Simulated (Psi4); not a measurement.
# Property calculation, with input and output: AlCl2F

The run: property calculation of AlCl2F, SMILES [F][Al]([Cl])[Cl]. Method and program: B3LYP/2ZaPa-NR, RKS (Psi4 1.11).

The geometry comes from this level: PBE0-D4/def2-TZVP.

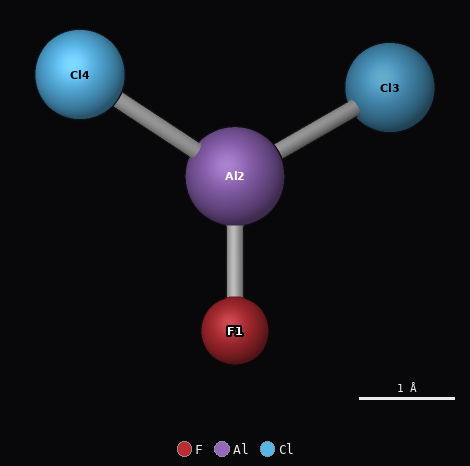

*The structure as given in the input (ball-and-stick view, seen at a tilt; atoms are numbered from 1 in the order of the input). Sticks mark near contacts.*

Bond lengths as drawn: Al–Cl 2.06 Å and Al–F 1.63 Å.

### Summary

- outcome: converged
- total energy: −1262.980155 hartree
- basis functions: 99
- HOMO: −9.42 eV
- LUMO: −1.94 eV
- dipole moment: 0.52 D
- hardware: 1 thread of Intel Xeon @ 2.70GHz, 189 GiB of memory available, shared host
- wall time: 14 s
- peak memory: 0.66 GiB

### Input (calc.inp)
```
memory 1600 MB

molecule system {
  0 1
  F      0.087420     0.388220     1.682350
  Al     0.004800     0.021530     0.093600
  Cl     1.223040    -1.463690    -0.663450
  Cl    -1.315270     1.053930    -1.112510
  symmetry c1
}

set reference rks
set puream true
set scf_type pk
set dft_radial_points 99
set dft_spherical_points 590

e, wfn = energy('b3lyp/2ZaPa-NR', return_wfn=True)
oeprop(wfn, 'DIPOLE', 'QUADRUPOLE', 'MULLIKEN_CHARGES', 'LOWDIN_CHARGES')
print_variables()
```

Launched with:
```bash
psi4 -n 1 calc.inp calc.out
```

### Output
```
Psi4 1.11 release

   => Loading Basis Set <=

    Name: 2ZAPA-NR
    Role: ORBITAL
    Keyword: BASIS

         ---------------------------------------------------------
                                   SCF
                              RKS Reference
                        1 Threads,   1525 MiB Core
         ---------------------------------------------------------

  ==> Geometry <==

    Molecular point group: c1
    Full point group: C1

    Geometry (in Angstrom), charge = 0, multiplicity = 1:

       Center              X                  Y                   Z               Mass
    ------------   -----------------  -----------------  -----------------  -----------------
         F            0.099797972896     0.443193204136     1.920586789161    18.998403162730
         AL           0.017177972896     0.076503204136     0.331836789161    26.981538530000
         CL           1.235417972896    -1.408716795864    -0.425213210839    34.968852682000
         CL          -1.302892027104     1.108903204136    -0.874273210839    34.968852682000

  Running in c1 symmetry.

  Rotational constants: A =      0.15564  B =      0.07426  C =      0.05027 [cm^-1]
  Rotational constants: A =   4665.91417  B =   2226.32200  C =   1507.17809 [MHz]
  Nuclear repulsion =  244.295361750994289

  Charge       = 0
  Multiplicity = 1
  Electrons    = 56
  Nalpha       = 28
  Nbeta        = 28

  ==> Algorithm <==

  SCF Algorithm Type is PK.
  DIIS enabled.
  MOM disabled.
  Fractional occupation disabled.
  Guess Type is SAD.
  Energy threshold   = 1.00e-06
  Density threshold  = 1.00e-06
  Integral threshold = 1.00e-12

  ==> Primary Basis <==

  Basis Set: 2ZAPA-NR
    Blend: 2ZAPA-NR
    Number of shells: 41
    Number of basis functions: 99
    Number of Cartesian functions: 106
    Spherical Harmonics?: true
    Max angular momentum: 2

  ==> DFT Potential <==

   => LibXC <=

    Version 7.1.2

   => Composite Functional: B3LYP <=

    B3LYP Hyb-GGA Exchange-Correlation Functional

    Deriv               =              1
    GGA                 =           TRUE
    Meta                =          FALSE

    Exchange Hybrid     =           TRUE
    MP2 Hybrid          =          FALSE

   => Exchange Functionals <=

    0.0800   Slater exchange
    0.7200         Becke 88

   => Exact (HF) Exchange <=

    0.2000               HF

   => Correlation Functionals <=

    0.1900   Vosko, Wilk & Nusair (VWN5_RPA)
    0.8100   Lee, Yang & Parr

   => LibXC Density Thresholds  <==

    XC_HYB_GGA_XC_B3LYP:  1.00E-15

   => Molecular Quadrature <=

    Radial Scheme          =       TREUTLER
    Pruning Scheme         =           NONE
    Nuclear Scheme         =       TREUTLER

    Blocking Scheme        =         OCTREE
    BS radius alpha        =              1
    Pruning alpha          =              1
    Radial Points          =             99
    Spherical Points       =            590
    Total Points           =         228202
    Total Blocks           =           1825
    Max Points             =            256
    Max Functions          =             96
    Weights Tolerance      =       1.00E-15

  ==> Integral Setup <==

  Using in-core PK algorithm.
   Calculation information:
      Number of atoms:                   4
      Number of AO shells:              41
      Number of primitives:            134
      Number of atomic orbitals:       106
      Number of basis functions:        99

      Integral cutoff                 1.00e-12
      Number of threads:                 1

  Performing in-core PK
  Using 24507450 doubles for integral storage.
  We computed 335929 shell quartets total.
  Whereas there are 371091 unique shell quartets.

  ==> DiskJK: Disk-Based J/K Matrices <==

    J tasked:                  Yes
    K tasked:                  Yes
    wK tasked:                  No
    Memory [MiB]:              732
    Schwarz Cutoff:          1E-12

  Cached 50.0% of DFT collocation blocks in 0.241 [GiB].

  Minimum eigenvalue in the overlap matrix is 2.2623575155E-03.
  Reciprocal condition number of the overlap matrix is 3.5589023215E-04.
    Using symmetric orthogonalization.

  ==> Pre-Iterations <==

  SCF Guess: Superposition of Atomic Densities via on-the-fly atomic UHF (no occupation information).

   -------------------------
    Irrep   Nso     Nmo
   -------------------------
     A         99      99
   -------------------------
    Total      99      99
   -------------------------

  ==> Iterations <==

                        Total Energy        Delta E     RMS |[F,P]|

   @RKS iter SAD: -1262.53150333475492   -1.26253e+03   0.00000e+00
   @RKS iter   1: -1262.84105512369410   -3.09552e-01   5.99635e-03 ADIIS/DIIS
   @RKS iter   2: -1262.63739214336124    2.03663e-01   1.01352e-02 ADIIS/DIIS
   @RKS iter   3: -1262.97176101207197   -3.34369e-01   1.37477e-03 ADIIS/DIIS
   @RKS iter   4: -1262.98003334731948   -8.27234e-03   1.66766e-04 ADIIS/DIIS
   @RKS iter   5: -1262.98012280903595   -8.94617e-05   7.74563e-05 DIIS
   @RKS iter   6: -1262.98015418116961   -3.13721e-05   1.45501e-05 DIIS
   @RKS iter   7: -1262.98015499581129   -8.14642e-07   1.99115e-06 DIIS
   @RKS iter   8: -1262.98015500936708   -1.35558e-08   3.81623e-07 DIIS
  Energy and wave function converged.

  ==> Post-Iterations <==

   Electrons on quadrature grid:
      Ntotal   =   55.9999996643 ; deviation = -3.357e-07

    Orbital Energies [Eh]
    ---------------------

    Doubly Occupied:

       1A   -101.550925     2A   -101.550924     3A    -56.149122
       4A    -24.686108     5A     -9.477408     6A     -9.477406
       7A     -7.235526     8A     -7.235525     9A     -7.231559
      10A     -7.231558    11A     -7.230743    12A     -7.230742
      13A     -4.229750    14A     -2.785989    15A     -2.781510
      16A     -2.781360    17A     -1.181817    18A     -0.849915
      19A     -0.839260    20A     -0.503730    21A     -0.448029
      22A     -0.444380    23A     -0.443506    24A     -0.403118
      25A     -0.370675    26A     -0.367473    27A     -0.357352
      28A     -0.346303

    Virtual:

      29A     -0.071154    30A     -0.045142    31A      0.007904
      32A      0.011349    33A      0.019660    34A      0.027194
      35A      0.055328    36A      0.069508    37A      0.075958
      38A      0.088629    39A      0.098534    40A      0.101379
      41A      0.108847    42A      0.121394    43A      0.142953
      44A      0.181183    45A      0.192124    46A      0.193413
      47A      0.224388    48A      0.255713    49A      0.283775
      50A      0.300777    51A      0.307883    52A      0.321874
      53A      0.325355    54A      0.391597    55A      0.414844
      56A      0.566060    57A      0.598748    58A      0.602733
      59A      0.604942    60A      0.605548    61A      0.639445
      62A      0.655837    63A      0.668908    64A      0.670150
      65A      0.697768    66A      0.793173    67A      0.802299
      68A      0.808801    69A      0.809462    70A      0.879733
      71A      0.923355    72A      0.958926    73A      0.960661
      74A      1.317524    75A      1.336412    76A      1.456479
      77A      1.527273    78A      1.604609    79A      1.748948
      80A      1.755865    81A      1.772045    82A      1.866715
      83A      1.905700    84A      2.461181    85A      3.686654
      86A      3.696808    87A      3.715302    88A      3.744982
      89A      3.999122    90A      4.484197    91A      4.487193
      92A      4.488160    93A      4.498312    94A      4.529985
      95A      4.541055    96A      4.556566    97A      4.614525
      98A      4.701973    99A      4.729310

    Final Occupation by Irrep:
              A
    DOCC [    28 ]
    NA   [    28 ]
    NB   [    28 ]

  @RKS Final Energy: -1262.98015500936708

   => Energetics <=

    Nuclear Repulsion Energy =            244.2953617509942887
    One-Electron Energy =               -2234.4846540141265905
    Two-Electron Energy =                 796.3539198135147217
    DFT Exchange-Correlation Energy =     -69.1447825597495864
    Empirical Dispersion Energy =           0.0000000000000000
    VV10 Nonlocal Energy =                  0.0000000000000000
    Total Energy =                      -1262.9801550093670812

Computation Completed

Properties will be evaluated at   0.000000,   0.000000,   0.000000 [a0]

Properties computed using the SCF density matrix

 Multipole Moments:

 ------------------------------------------------------------------------------------
     Multipole            Electronic (a.u.)      Nuclear  (a.u.)        Total (a.u.)
 ------------------------------------------------------------------------------------

 L = 1.  Multiply by 2.5417464519 to convert [e a0] to [Debye]
 Dipole X            :          0.0378491           -0.0483080           -0.0104589
 Dipole Y            :          0.1686589           -0.2145795           -0.0459206
 Dipole Z            :          0.7317794           -0.9299528           -0.1981733
 Magnitude           :                                                    0.2036928

 ------------------------------------------------------------------------------------

	total time  =         12 seconds =       0.20 minutes

Properties will be evaluated at   0.000000,   0.000000,   0.000000 [a0]
OEProp: No title given, name of density matrix used for the following properties is 'SCF density'

 Multipole Moments:

 ------------------------------------------------------------------------------------
     Multipole            Electronic (a.u.)      Nuclear  (a.u.)        Total (a.u.)
 ------------------------------------------------------------------------------------

 L = 1.  Multiply by 2.5417464519 to convert [e a0] to [Debye]
 Dipole X            :          0.0378491           -0.0483080           -0.0104589
 Dipole Y            :          0.1686589           -0.2145795           -0.0459206
 Dipole Z            :          0.7317794           -0.9299528           -0.1981733
 Magnitude           :                                                    0.2036928

 L = 2.  Multiply by 1.3450342976 to convert [e a0^2] to [Debye ang]
 Quadrupole XX       :       -227.1695662          196.0436786          -31.1258876
 Quadrupole XY       :        194.2543111         -191.8809768            2.3733343
 Quadrupole XZ       :        -44.4508827           43.6855078           -0.7653749
 Quadrupole YY       :       -233.1147414          201.7094761          -31.4052653
 Quadrupole YZ       :         -7.0693439            6.0443675           -1.0249764
 Quadrupole ZZ       :       -216.0780899          181.0426476          -35.0354424
 Traceless XX        :         -1.7154337            3.1117445            1.3963108
 Traceless YY        :         -7.6606089            8.7775420            1.1169332
 Traceless ZZ        :          9.3760426          -11.8892865           -2.5132439

 ------------------------------------------------------------------------------------
  Mulliken Charges: (a.u.)
   Center  Symbol    Alpha    Beta     Spin     Total
       1     F     4.67709  4.67709  0.00000 -0.35419
       2    AL     6.06916  6.06916  0.00000  0.86168
       3    CL     8.62687  8.62687  0.00000 -0.25375
       4    CL     8.62687  8.62687  0.00000 -0.25375

   Total alpha = 28.00000, Total beta = 28.00000, Total charge =  0.00000

  Lowdin Charges: (a.u.)
   Center  Symbol    Alpha    Beta     Spin     Total
       1     F     4.75187  4.75187  0.00000 -0.50374
       2    AL     6.08892  6.08892  0.00000  0.82216
       3    CL     8.57960  8.57960  0.00000 -0.15921
       4    CL     8.57960  8.57960  0.00000 -0.15921

  Total alpha = 28.00000, Total beta = 28.00000, Total charge =  0.00000

  Variable Map:
  ----------------------------------------------------------------------------
  "CURRENT ENERGY"              =>   -1262.980155009367
  "CURRENT REFERENCE ENERGY"    =>   -1262.980155009367
  "DD SOLVATION ENERGY"         =>       0.000000000000
  "DFT FUNCTIONAL TOTAL ENERGY" =>   -1262.980155009367
  "DFT TOTAL ENERGY"            =>   -1262.980155009367
  "DFT VV10 ENERGY"             =>       0.000000000000
  "DFT XC ENERGY"               =>     -69.144782559750
  "GRID ELECTRONS ALPHA"        =>      27.999999832159
  "GRID ELECTRONS BETA"         =>      27.999999832159
  "GRID ELECTRONS TOTAL"        =>      55.999999664318
  "NUCLEAR REPULSION ENERGY"    =>     244.295361750994
  "ONE-ELECTRON ENERGY"         =>   -2234.484654014127
  "PCM POLARIZATION ENERGY"     =>       0.000000000000
  "PE ENERGY"                   =>       0.000000000000
  "SCF ITERATION ENERGY"        =>   -1262.980155009367
  "SCF ITERATIONS"              =>       8.000000000000
  "SCF TOTAL ENERGY"            =>   -1262.980155009367
  "TWO-ELECTRON ENERGY"         =>     796.353919813515
  "XC GRID RADIAL POINTS"       =>      99.000000000000
  "XC GRID SPHERICAL POINTS"    =>     590.000000000000
  "XC GRID TOTAL POINTS"        =>  228202.000000000000

  Array Variable Map:
  ----------------------------------------------------------------------------
  "CURRENT DIPOLE"              =>      -0.010458940348 ... -0.198173346991 1 by 3
  "DIPOLE"                      =>      -0.010458940348 ... -0.198173346991 1 by 3
  "QUADRUPOLE"                  =>     -31.125887638230 ... -35.035442357532 1 by 6
  "SCF DIPOLE"                  =>      -0.010458940348 ... -0.198173346991 1 by 3
  "SCF TOTAL ENERGIES"          =>   -1262.531503334755 ... -1262.980155009367 1 by 9

    Psi4 run time: 0:00:11.88
```

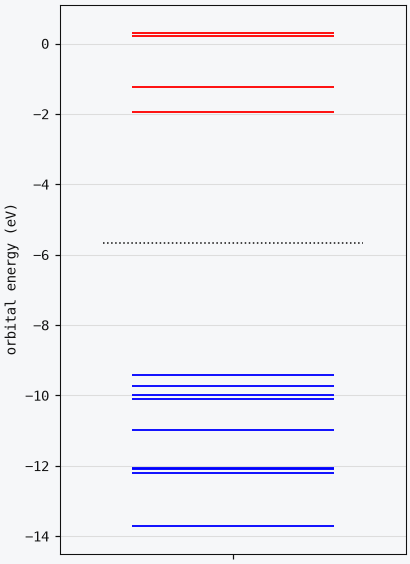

*Orbital energies near the frontier; the dotted line parts filled from empty levels, and levels within 0.02 eV of each other stand side by side.*

Highest filled −9.42 eV, lowest empty −1.94 eV, 7.48 eV apart.

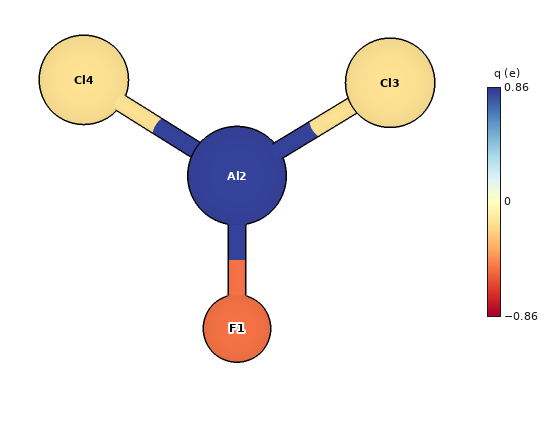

*Löwdin charges, as the colour of each atom (ball-and-stick view, seen at a tilt; atoms are numbered from 1 in the order of the input).*

By element: F −0.50, Al +0.82 and Cl −0.16 e.
